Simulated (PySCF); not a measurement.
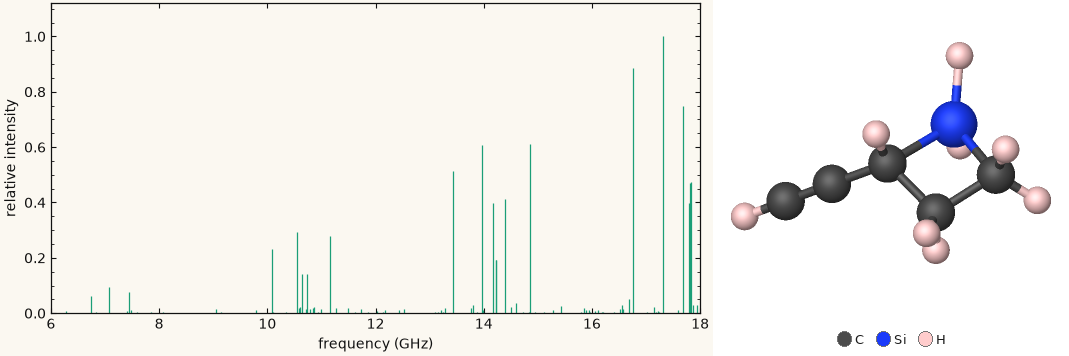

C₅H₈Si, SMILES C#C[C@H]1CC[SiH2]1. Simulated rotational absorption lines between 6 and 18 GHz at 5 K: rigid rotor with the equilibrium constants and dipole of one optimised conformer (PBE0-D3(BJ)/def2-SVP, PySCF 2.14.0), commonest isotopes; no centrifugal distortion, hyperfine structure, internal rotation or nuclear-spin weights; lines within 1 MHz of each other are summed.

Question: What are the rotational constants, and what kind of rotor is it?

Answer: Rotational constants A, B, C = 6.000, 1.952, 1.595 GHz; Ray's κ = −0.84, an asymmetric top on the prolate side.

Question: Assign the strongest lines, as J(Ka,Kc).

Answer:
| GHz | upper | lower | type | relative intensity |
| --- | --- | --- | --- | --- |
| 17.31 | 5(0,5) | 4(0,4) | a | 1.00 |
| 16.75 | 5(1,5) | 4(1,4) | a | 0.89 |
| 17.68 | 5(2,4) | 4(2,3) | a | 0.75 |
| 14.85 | 4(1,3) | 3(1,2) | a | 0.61 |
| 13.97 | 4(0,4) | 3(0,3) | a | 0.61 |
| 13.43 | 4(1,4) | 3(1,3) | a | 0.51 |

Caveats: coarse grid, loose stop and no frequency check, small forces are noise and the end may be a saddle.

Cost: the PBE0-D3(BJ)/def2-SVP geometry optimisation behind this (14 atoms in its input) took 74 s of wall time on one thread of Arm Neoverse V2, with a peak memory of 0.5 GiB. The host was shared with other jobs, which can slow a run.
